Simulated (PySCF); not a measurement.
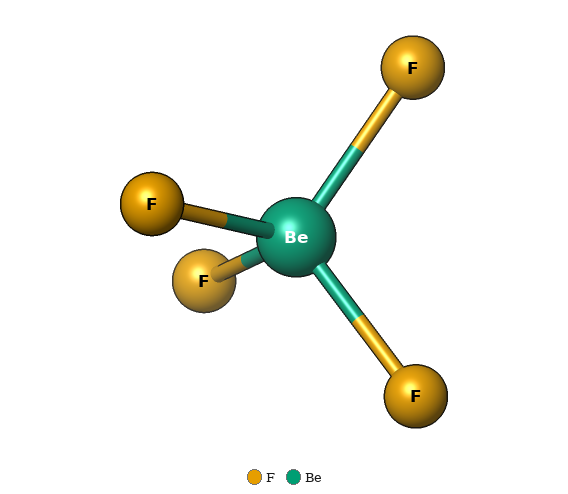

The species has charge −2 and is a spin singlet. The computed structure is the end point of a GFN2-xTB optimisation. No frequency run is at hand to confirm it as a minimum. Properties computed with CAM-B3LYP/def2-SVPD, gas phase (PySCF 2.14.0).

What is the HOMO energy (Kohn–Sham orbital)?

Answer. −0.07 eV.

Give the mean static polarisability at this level.

Answer. 32.6 bohr³.

The geometry is semi-empirical. Around Be such bond lengths and angles can be off by a tenth of an ångström or more and by several degrees, and values that hang on the shape move with them.

The TDDFT CAM-B3LYP/def2-SVPD run behind this (5 atoms in its input) took 9.3 s of wall time on one thread (processor not recorded).
